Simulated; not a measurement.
C4H5FO2Si

```json
{"atom": "C", "x (Å)": "0.1448", "y (Å)": "-4.3966", "z (Å)": "-0.1127"}
{"atom": "C", "x (Å)": "0.0004", "y (Å)": "-3.2053", "z (Å)": "0.0516"}
{"atom": "C", "x (Å)": "-0.2017", "y (Å)": "-1.7873", "z (Å)": "0.2966"}
{"atom": "C", "x (Å)": "-1.4563", "y (Å)": "1.3188", "z (Å)": "-0.7138"}
{"atom": "F", "x (Å)": "1.1625", "y (Å)": "1.1550", "z (Å)": "-1.8107"}
{"atom": "O", "x (Å)": "-0.8032", "y (Å)": "-1.3503", "z (Å)": "1.2516"}
{"atom": "O", "x (Å)": "0.3463", "y (Å)": "-1.0122", "z (Å)": "-0.6468"}
{"atom": "Si", "x (Å)": "0.2796", "y (Å)": "0.6993", "z (Å)": "-0.5297"}
{"atom": "H", "x (Å)": "0.2741", "y (Å)": "-5.4535", "z (Å)": "-0.2599"}
{"atom": "H", "x (Å)": "1.0006", "y (Å)": "1.1264", "z (Å)": "0.6882"}
{"atom": "H", "x (Å)": "-2.0696", "y (Å)": "0.9775", "z (Å)": "0.1343"}
{"atom": "H", "x (Å)": "-1.4753", "y (Å)": "2.4202", "z (Å)": "-0.7428"}
{"atom": "H", "x (Å)": "-1.9039", "y (Å)": "0.9412", "z (Å)": "-1.6471"}
```

Geometry: B3LYP/def2-SVP.

These are results of isolated molecule in a Gaussian basis; Kohn-Sham density functional theory, functional PBE0, not measurements.

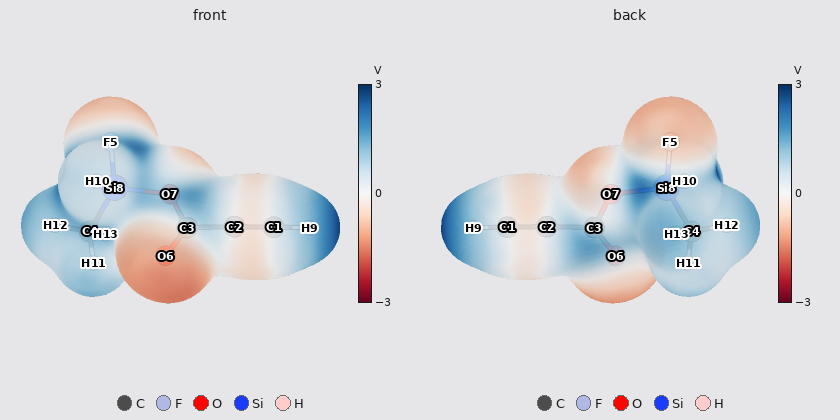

Figure 1. The electrostatic potential painted on the density surface at 0.004 e/bohr³, seen from the front and from behind; the colour scale runs from red (negative) to blue (positive).

Describe the electrostatic potential map.

The most negative region (about −1.6 V, or −37 kcal/mol for a unit charge) lies over O6, the most positive (about +2.7 V, or +62 kcal/mol for a unit charge) over Si8 and H9. O6 is a likely acceptor of a hydrogen bond.

How polar is the molecule by this calculation?

Its dipole moment is 1.01 D.

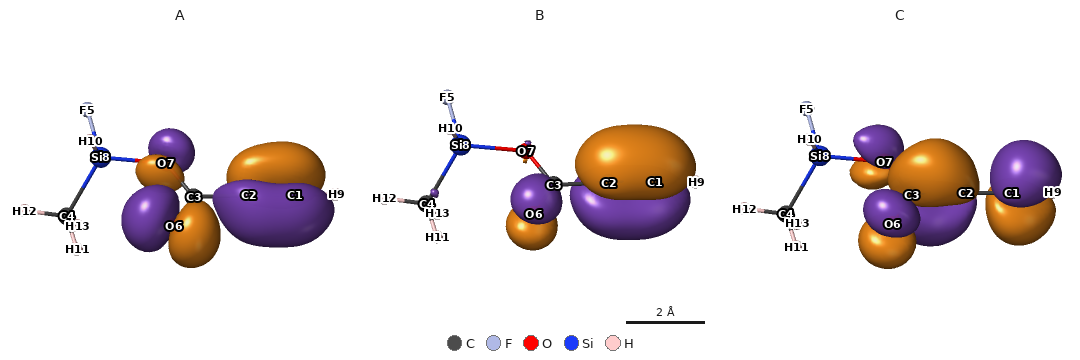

Figure 2. Three frontier orbitals at ±0.1 Å⁻³ᐟ² (orange and purple are the two phases), in no order.

Which picture is the HOMO−1, the HOMO and the LUMO?

B is the HOMO−1 (−9.01 eV). By Hirshfeld shares it lies mainly on C1 (about 40 %), C2 (about 40 %) and O6 (about 10 %); π-bonding across C1–C2. A is the HOMO (−8.54 eV). It lies mainly on O6 (about 35 %), C1 (about 25 %), C2 (about 20 %) and O7 (about 5 %). C is the LUMO (−1.80 eV). Its weight (Hirshfeld) is mainly on C3 (about 25 %), C1 (about 25 %), O6 (about 20 %), C2 (about 15 %) and O7 (about 5 %).

What is the HOMO–LUMO gap?

6.74 eV between the orbital energies.

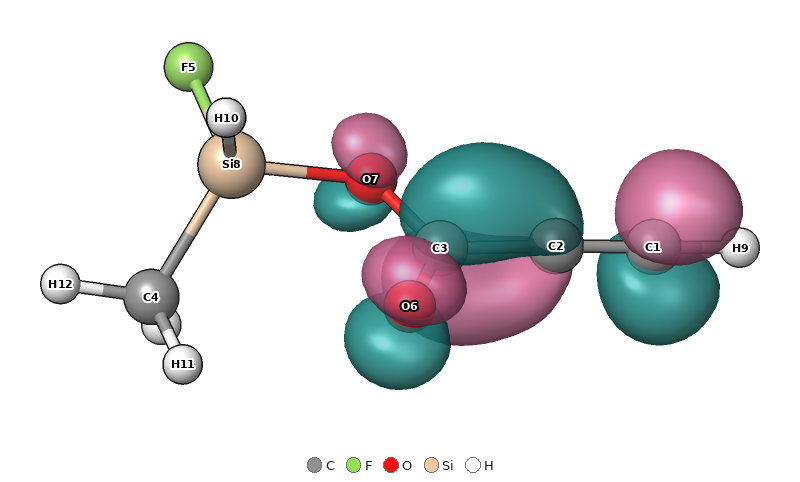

Figure 3. The LUMO at ±0.15 Å⁻³ᐟ² (teal and pink are the two phases), seen across its widest extent.

Describe this orbital and give its energy.

It lies mainly on C3 (about 25 %), C1 (about 25 %), O6 (about 20 %), C2 (about 15 %) and O7 (about 5 %). Its energy is −1.80 eV.

Cost: the run behind this (13 atoms in its input) took 5.7 s on 4 threads of Arm Neoverse V1. Launch command: `dft run input.yaml --threads 4 --pin off --max-ram 7830MiB --events-out events.jsonl --progress --plain --runs-dir runs`. The host was shared, so the time is rough. The program was a development build.
